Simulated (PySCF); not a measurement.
**Frequency calculation, with input and output: CoHOH**

The run: frequency calculation of CoHOH, multiplicity 2. Method and program: UKS-based PBE0, Co def2-TZVP, H def2-TZVP, O def2-TZVP; non-relativistic Hamiltonian; density fitting (PySCF 2.14.0).

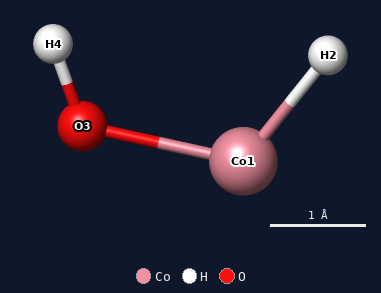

Fig. 1: The input geometry (ball-and-stick view, seen at a tilt; atoms are numbered from 1 in the order of the input). Sticks mark near contacts. Bond lengths as drawn: Co–H 1.51 Å, Co–O 1.73 Å and H–O 0.96 Å.

### The input
```python
from pyscf import gto, scf, dft
mol = gto.M(atom='''
Co     0.329076    -0.102798    -0.164773
H      1.512751     0.354196     0.655391
O     -1.226597     0.306601     0.483329
H     -1.288693     0.790994     1.309055''',
    basis={'Co': 'def2-TZVP', 'H': 'def2-TZVP', 'O': 'def2-TZVP'},
    charge=0, spin=1)
mf = dft.UKS(mol, xc='PBE0')
mf.grids.atom_grid = (75, 302)
aux = {'Co': 'def2-universal-JKFIT', 'H': 'def2-universal-JKFIT', 'O': 'def2-universal-JKFIT'}
mf = mf.density_fit(auxbasis=aux)
mf.conv_tol = 1e-09
mf.diis_space = 10
mf.max_cycle = 60
mf.verbose = 4
mf.kernel()
```

The script is an equivalent of the set-up of the self-consistent field. The run itself was carried out by a driver, which started from the orbitals of the step before it where there was one and computed the further properties.

Run on 4 threads of Arm Neoverse V1, 24 GiB of memory available, shared host.

Command:
```bash
OMP_NUM_THREADS=4 python axn.py task.json out
```

### What the program printed
```
init E= -1458.87224067592
  alpha nocc = 19  HOMO = -0.273983348848699  LUMO = -0.0523865044836596
  beta  nocc = 18  HOMO = -0.265876201776187  LUMO = -0.0714323108645266
  HOMO = -0.265876201776  LUMO = -0.0714323108645  gap/eV = 5.29109
cycle= 1 E= -1458.87224067594  delta_E= -1.71e-11  |g|= 5.27e-06  |ddm|= 7.03e-06
  alpha nocc = 19  HOMO = -0.2739819681628  LUMO = -0.0523842132796158
  beta  nocc = 18  HOMO = -0.265874456790246  LUMO = -0.0714308163288994
  HOMO = -0.26587445679  LUMO = -0.0714308163289  gap/eV = 5.29108
Extra cycle  E= -1458.87224067591  delta_E= 2.71e-11  |g|= 1.69e-05  |ddm|= 9.61e-06
converged SCF energy = -1458.87224067591  <S^2> = 1.3512779  2S+1 = 2.5308322
```

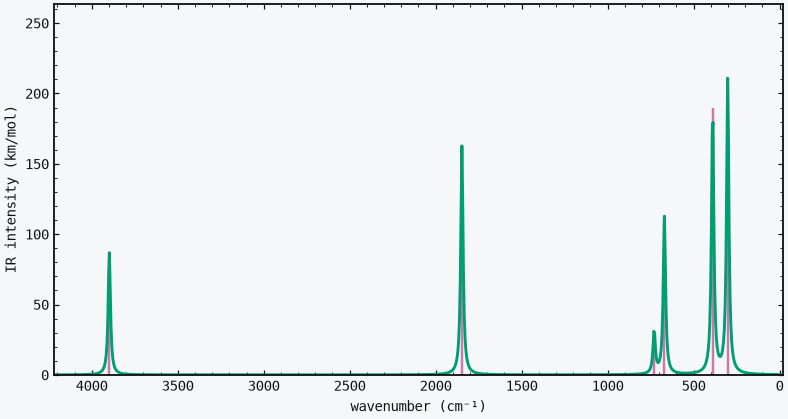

Fig. 2: Harmonic infrared spectrum, unscaled: sticks (degenerate modes added up, dark ones marked on the axis) with a Lorentzian envelope of 16 cm⁻¹ full width, scaled to the tallest stick. 6 modes from 302 to 3898 cm⁻¹, none imaginary. The strongest line is at 302 cm⁻¹ (211 km/mol). All modes, in cm⁻¹ (km/mol): 302 (211), 389 (190), 670 (112), 730 (30), 1847 (163), 3898 (88).

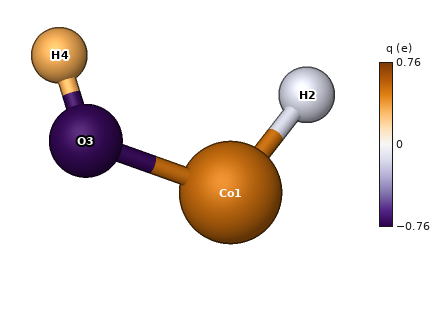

Fig. 3: Mulliken charges, as the colour of each atom (ball-and-stick view, seen at a tilt; atoms are numbered from 1 in the order of the input). By element: Co +0.52, H −0.14 to +0.33 and O −0.72 e.

### Summary

```json
{"quantity": "outcome", "value": "converged"}
{"quantity": "total energy", "value": "−1458.872241 hartree"}
{"quantity": "⟨S²⟩", "value": "1.351"}
{"quantity": "zero-point energy", "value": "0.017852 hartree"}
{"quantity": "dipole moment", "value": "1.63 D"}
{"quantity": "wavenumbers, lowest and highest", "value": "302 and 3898 cm⁻¹"}
{"quantity": "wall time", "value": "49 s (CPU time 2.6 min)"}
{"quantity": "peak memory", "value": "1 GiB"}
```

Checks after the run noted: spin contamination. ⟨S²⟩ is 1.35 against 0.75 for a pure state: the solution is spin-contaminated.
